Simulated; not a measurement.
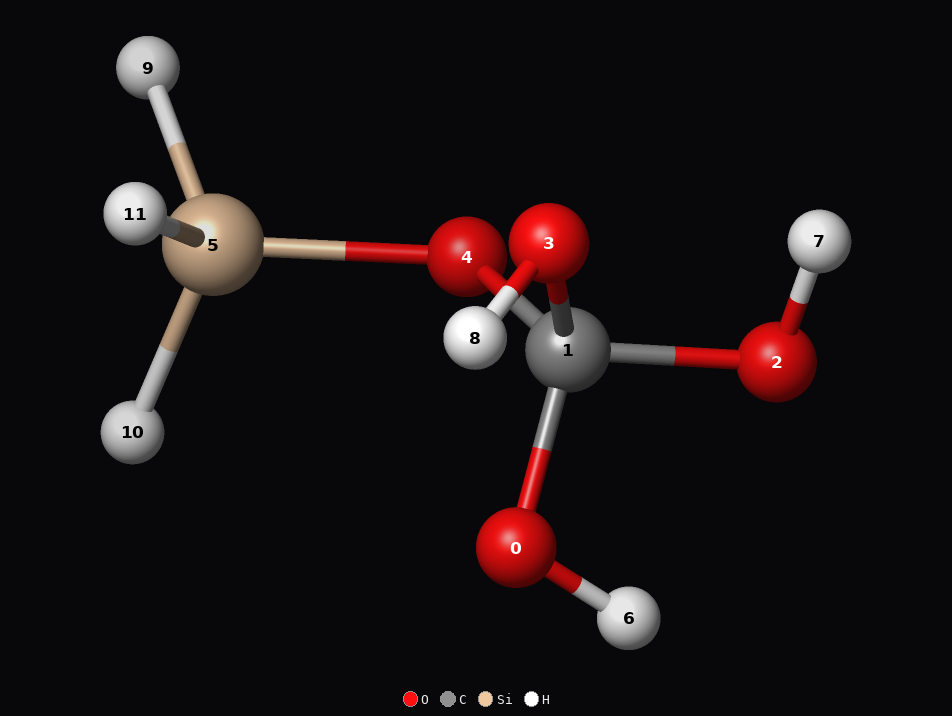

The picture shows the input geometry. Atoms are numbered from 0, in the order of the input.

The calculation was set up as follows.

```yaml
crystal:
  periodic: [false, false, false]
  atoms:
    - {symbol: O, position_ang: [-1.009000, -0.420300, -1.105500]}
    - {symbol: C, position_ang: [-0.460800, -0.647200, 0.112300]}
    - {symbol: O, position_ang: [-0.684000, -2.014700, 0.291500]}
    - {symbol: O, position_ang: [-1.159100, -0.019700, 1.094400]}
    - {symbol: O, position_ang: [0.904900, -0.359700, 0.166600]}
    - {symbol: Si, position_ang: [1.431900, 1.189600, -0.163700]}
    - {symbol: H, position_ang: [-1.122900, -1.279100, -1.457400]}
    - {symbol: H, position_ang: [-0.868800, -2.009300, 1.236100]}
    - {symbol: H, position_ang: [-1.778900, 0.580600, 0.601700]}
    - {symbol: H, position_ang: [2.739500, 1.406900, 0.527100]}
    - {symbol: H, position_ang: [1.606600, 1.324500, -1.605100]}
    - {symbol: H, position_ang: [0.477600, 2.193200, 0.336100]}
basis:
  gaussian: {orbitals: def2-SVP}
hamiltonian: {xc: pbe, dispersion: d4}
relax: {f_tol: 0.03, max_steps: 200}
```

It was started with:

```sh
dft run in.yaml --threads 4 --pin off --events-out ev --progress --plain --max-ram 10444MiB
```

What the program printed (its end):

```
1274 factors; their error is unknown
mean field -17177.98959671 eV, -631.2794740195 hartree, gradient 1.3e-5 eV, S^2 0.000000; 1 other end points of the search recorded, 0 dependent functions left out
the calculation of the forces begins
reference -17177.98963209 eV, -631.2794753198 hartree; 29, 29 occupied and 89, 89 virtual orbitals, 1274 factors
Total energy: -17178.23676096 eV, -631.2885571382 hartree
Atom 0 at    -1.069454    -0.209885    -1.076214 Å, force     0.000409    -0.001787    -0.002695 eV/Å
Atom 1 at    -0.616719    -0.556067     0.201944 Å, force    -0.006463     0.019020     0.002098 eV/Å
Atom 2 at    -0.832385    -1.926804     0.356423 Å, force    -0.004710    -0.014172     0.004249 eV/Å
Atom 3 at    -1.301612     0.226882     1.123567 Å, force     0.002046    -0.004344    -0.000958 eV/Å
Atom 4 at     0.744056    -0.302015     0.386281 Å, force     0.009637     0.010099    -0.003389 eV/Å
Atom 5 at     1.449142     1.130190    -0.212140 Å, force    -0.003017    -0.004543     0.003284 eV/Å
Atom 6 at    -0.820172    -0.950315    -1.663610 Å, force    -0.000127     0.002090     0.002070 eV/Å
Atom 7 at    -0.291613    -2.200525     1.122129 Å, force     0.004706    -0.001389    -0.003526 eV/Å
Atom 8 at    -2.247664     0.149648     0.893651 Å, force    -0.001138    -0.001294    -0.000170 eV/Å
Atom 9 at     2.738335     1.249629     0.543566 Å, force    -0.004695    -0.003961     0.000018 eV/Å
Atom 10 at     1.751383     1.012413    -1.680564 Å, force     0.002101    -0.003390     0.000802 eV/Å
Atom 11 at     0.573702     2.321648     0.039068 Å, force     0.001251     0.003672    -0.001783 eV/Å
Dipole moment:    -0.065814    -0.179412    -0.086060 e Å
```

The calculation behind this (12 atoms in its input) needed 14 s on 4 threads of Arm Neoverse V2. The host was shared, so the time is rough. The program was a development build.
